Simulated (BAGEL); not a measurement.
**doublet C2Si+: levels of theory compared**

Aim: a comparison of 6 runs (UHF/STO-3G, UHF/3-21G, ROHF/6-31G*, ROHF/def2-TZVP, UHF/def2-TZVP, FCI/STO-3G) of doublet C2Si+. 

Program for the calculation: BAGEL 1.2.2.

## Step 1: Starting point

The species is C2Si+ (3 atoms), meant as a doublet with charge +1. The coordinates come from a GFN2-xTB relaxation. That shape belongs to the parent species and isn't relaxed for this state.

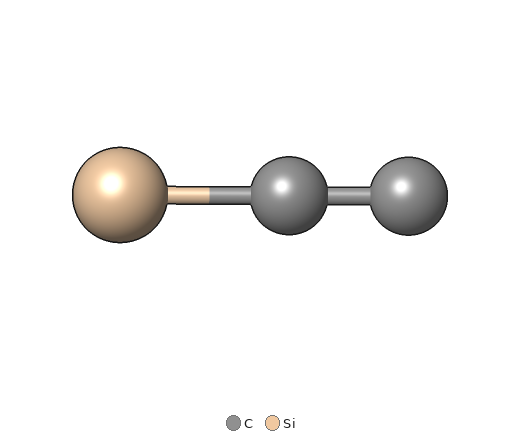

The structure, seen from a chosen angle (carbon grey, silicon light orange).

## Step 2: A single-point energy at UHF/STO-3G (density fitting with qzvpp-jkfit) (run 1)

The input, calc.json:

```json
{ "bagel" : [

{
  "title" : "molecule",
  "basis" : "sto-3g",
  "df_basis" : "qzvpp-jkfit",
  "angstrom" : true,
  "geometry" : [
    { "atom" : "C", "xyz" : [   -1.111830,    0.737510,   -0.522770 ] },
    { "atom" : "C", "xyz" : [   -0.135170,    0.089220,   -0.063600 ] },
    { "atom" : "Si", "xyz" : [    1.247000,   -0.826740,    0.586370 ] }
  ]
},
{ "title" : "uhf", "charge" : 1, "nopen" : 1 },
{ "title" : "print", "file" : "orbitals.molden", "orbitals" : true }

]}
```

The run is started by

```
$ BAGEL_NUM_THREADS=1 BAGEL calc.json > calc.out
```

Log:

```text
* using 1 threads per process

  ===============================================================
  ===============================================================

  *** Geometry ***

  { "atom" : "C", "xyz" : [     -2.101054,      1.393692,     -0.987892 ] },
  { "atom" : "C", "xyz" : [     -0.255434,      0.168601,     -0.120187 ] },
  { "atom" : "Si", "xyz" : [      2.356488,     -1.562312,      1.108079 ] },

  Number of auxiliary basis functions:      278

  Since a DF basis is specified, we compute 2- and 3-index integrals:
    o Being stored without compression. Storage requirement is 0.001 GB

  Number of basis functions:       19
  Number of electrons      :       26

    * METHOD: MOLECULE                             0.03

  *** Open-shell HF ***

  === Nuclear Repulsion ===
    54.7130620633

      * DIIS with orbital gradients will be used.

  === UHF iteration (sto-3g) ===
      0       -359.81392126          0.05607975           0.00
      1       -359.82417370          0.07641168           0.00
      2       -359.82274613          0.08084188           0.00
      3       -359.97958763          0.01593475           0.00
      4       -359.99419618          0.00835294           0.00
      5       -360.00578507          0.00291132           0.00
[... 16 lines of this table left out ...]
     22       -360.03324932          0.00000001           0.00
     23       -360.03324932          0.00000001           0.00
    * SCF iteration converged.

    * S^2 (UHF) is 1.5314

    * Permanent dipole moment:
           (   -0.691456,     0.458177,    -0.325164) a.u.

    * METHOD: UHF                                  0.09

    * METHOD: PRINT                                0.00

  ===============================================================
```

It took 0.26 s on 1 thread of Intel Xeon 6975P-C (Granite Rapids), shared host.

## Step 3: A single-point energy at UHF/3-21G (density fitting with qzvpp-jkfit) (run 2)

The input, calc.json:

```json
{ "bagel": [

{
  "title": "molecule",
  "basis": "3-21g",
  "df_basis": "qzvpp-jkfit",
  "angstrom": true,
  "geometry": [
    { "atom": "C", "xyz": [      -1.111830,       0.737510,      -0.522770 ] },
    { "atom": "C", "xyz": [      -0.135170,       0.089220,      -0.063600 ] },
    { "atom": "Si", "xyz": [       1.247000,      -0.826740,       0.586370 ] }
  ]
},

{
  "title": "uhf",
  "charge": 1,
  "nopen": 1
},

{
  "title": "print",
  "file": "orbitals.molden",
  "orbitals": true
}

]}
```

The run is started by

```
$ BAGEL_NUM_THREADS=1 BAGEL calc.json > calc.out
```

Log:

```text
* using 1 threads per process

  ===============================================================
  ===============================================================

  *** Geometry ***

  { "atom" : "C", "xyz" : [     -2.101054,      1.393692,     -0.987892 ] },
  { "atom" : "C", "xyz" : [     -0.255434,      0.168601,     -0.120187 ] },
  { "atom" : "Si", "xyz" : [      2.356488,     -1.562312,      1.108079 ] },

  Number of auxiliary basis functions:      278

  Since a DF basis is specified, we compute 2- and 3-index integrals:
    o Being stored without compression. Storage requirement is 0.002 GB

  Number of basis functions:       31
  Number of electrons      :       26

    * METHOD: MOLECULE                             0.03

  *** Open-shell HF ***

  === Nuclear Repulsion ===
    54.7130620633

      * DIIS with orbital gradients will be used.

  === UHF iteration (3-21g) ===
      0       -362.06257839          0.05147418           0.01
      1       -362.07531460          0.07569086           0.01
      2       -362.04947339          0.08316351           0.01
      3       -362.21984332          0.01862318           0.01
      4       -362.23649461          0.01083376           0.01
      5       -362.25230852          0.00549715           0.01
[... 18 lines of this table left out ...]
     24       -362.27751201          0.00000002           0.01
     25       -362.27751201          0.00000000           0.01
    * SCF iteration converged.

    * S^2 (UHF) is 1.4293

    * Permanent dipole moment:
           (   -0.463331,     0.306743,    -0.217914) a.u.

    * METHOD: UHF                                  0.17

    * METHOD: PRINT                                0.00

  ===============================================================
```

Wall time 0.34 s (1 thread of Intel Xeon 6975P-C (Granite Rapids), shared host).

Run 3 isn't shown in full; the table further down has it.

## Step 4: The energy at ROHF/def2-TZVP (density fitting with qzvpp-jkfit) (run 4)

The input, input.json:

```json
{ "bagel" : [

{
  "title" : "molecule",
  "basis" : "def2-tzvp.json",
  "df_basis" : "qzvpp-jkfit",
  "angstrom" : true,
  "geometry" : [
    { "atom" : "C", "xyz" : [      -1.111830,       0.737510,      -0.522770 ] },
    { "atom" : "C", "xyz" : [      -0.135170,       0.089220,      -0.063600 ] },
    { "atom" : "Si", "xyz" : [       1.247000,      -0.826740,       0.586370 ] }
  ]
},

{
  "title" : "rohf",
  "charge" : 1,
  "nopen" : 1
},

{
  "title" : "print",
  "file" : "orbitals.molden",
  "orbitals" : true
}

]}
```

The basis set def2-TZVP is read from a file made from the Basis Set Exchange's data (not shown).

The run is started by

```
$ BAGEL_NUM_THREADS=1 BAGEL input.json > input.out
```

Log:

```text
* using 1 threads per process

  ===============================================================
  ===============================================================

  *** Geometry ***

  { "atom" : "C", "xyz" : [     -2.101054,      1.393692,     -0.987892 ] },
  { "atom" : "C", "xyz" : [     -0.255434,      0.168601,     -0.120187 ] },
  { "atom" : "Si", "xyz" : [      2.356488,     -1.562312,      1.108079 ] },

  Number of auxiliary basis functions:      278

  Since a DF basis is specified, we compute 2- and 3-index integrals:
    o Being stored without compression. Storage requirement is 0.022 GB

  Number of basis functions:       99
  Number of electrons      :       26

    * METHOD: MOLECULE                             0.07

  *** Open-shell HF ***

  === Nuclear Repulsion ===
    54.7130620633

      * DIIS with orbital gradients will be used.

  === ROHF iteration (def2-tzvp.json) ===
      0       -363.96243256          0.03785226           0.04
      1       -363.87559810          0.06098531           0.04
      2       -363.71956969          0.07080600           0.04
      3       -364.14475552          0.01617263           0.04
      4       -364.17421761          0.00781194           0.04
      5       -364.19526543          0.00573242           0.04
[... 12 lines of this table left out ...]
     18       -364.21007754          0.00000001           0.04
     19       -364.21007754          0.00000001           0.04
    * SCF iteration converged.

    * S^2 (ROHF) is 0.7500

    * Permanent dipole moment:
           (   -0.434190,     0.287526,    -0.204201) a.u.

    * METHOD: ROHF                                 0.81

    * METHOD: PRINT                                0.01

  ===============================================================
```

It took 1.1 s on 1 thread of Intel Xeon 6975P-C (Granite Rapids), shared host.

Run 5 isn't shown in full; the table further down has it.

## Step 5: The energy at FCI/STO-3G (density fitting with qzvpp-jkfit) (run 6)

The input, input.json:

```json
{ "bagel": [

{
  "title": "molecule",
  "basis": "sto-3g",
  "df_basis": "qzvpp-jkfit",
  "angstrom": "true",
  "geometry": [
    { "atom": "C", "xyz": [      -1.111830,       0.737510,      -0.522770 ] },
    { "atom": "C", "xyz": [      -0.135170,       0.089220,      -0.063600 ] },
    { "atom": "Si", "xyz": [       1.247000,      -0.826740,       0.586370 ] }
  ]
},

{
  "title": "hf",
  "charge": 2
},

{
  "title": "fci",
  "nstate": 1,
  "charge": 1,
  "ncore": 7,
  "nspin": 1
}

]}
```

The run is started by

```
$ BAGEL_NUM_THREADS=1 BAGEL input.json > input.out
```

Log:

```text
* using 1 threads per process

  ===============================================================
  ===============================================================

  *** Geometry ***

  { "atom" : "C", "xyz" : [     -2.101054,      1.393692,     -0.987892 ] },
  { "atom" : "C", "xyz" : [     -0.255434,      0.168601,     -0.120187 ] },
  { "atom" : "Si", "xyz" : [      2.356488,     -1.562312,      1.108079 ] },

  Number of auxiliary basis functions:      278

[... 21 lines left out ...]
    * SCF iteration converged.
[... 1 line left out ...]
    * Permanent dipole moment:
[... 49 lines left out ...]
     * ci vector, state   0, <S^2> = 0.7500
[... 24 lines left out ...]
    * METHOD: FCI                                 35.68

  ===============================================================
```

Wall time 36 s (1 thread of Intel Xeon 6975P-C (Granite Rapids), shared host); peak memory 1.2 GiB.

## Step 6: Overview of the runs

| run | level | start charge | start multiplicity | energy (Eh) | ⟨S²⟩ | wall time |
| --- | --- | --- | --- | --- | --- | --- |
| 1 | UHF/STO-3G (density fitting with qzvpp-jkfit) | – | – | -360.033249 | 1.531 | 0.26 s |
| 2 | UHF/3-21G (density fitting with qzvpp-jkfit) | – | – | -362.277512 | 1.429 | 0.34 s |
| 3 | ROHF/6-31G* (density fitting with qzvpp-jkfit, spherical functions) | – | – | -364.164144 | 0.750 | 0.48 s |
| 4 | ROHF/def2-TZVP (density fitting with qzvpp-jkfit) | – | – | -364.210078 | 0.750 | 1.1 s |
| 5 | UHF/def2-TZVP (density fitting with qzvpp-jkfit) | – | – | -364.237883 | 1.494 | 1.3 s |
| 6 | FCI/STO-3G (density fitting with qzvpp-jkfit) | 2 | 1 | -360.208113 | – | 36 s |

## Step 7: Outcome

| quantity | value |
| --- | --- |
| run 6: total energy | -360.20811 Eh |

In words: Against full CI in this basis: UHF +174.9 mEh. In runs 1, 6 the basis is minimal, so the values are rough. Spin contamination of the reference: run 1 ⟨S²⟩ = 1.53, run 5 ⟨S²⟩ = 1.49, run 2 ⟨S²⟩ = 1.43. Where it is this large, the reference is a mixture of spin states, and values that rest on it are in doubt. All runs together took 40 s, the longest 36 s.
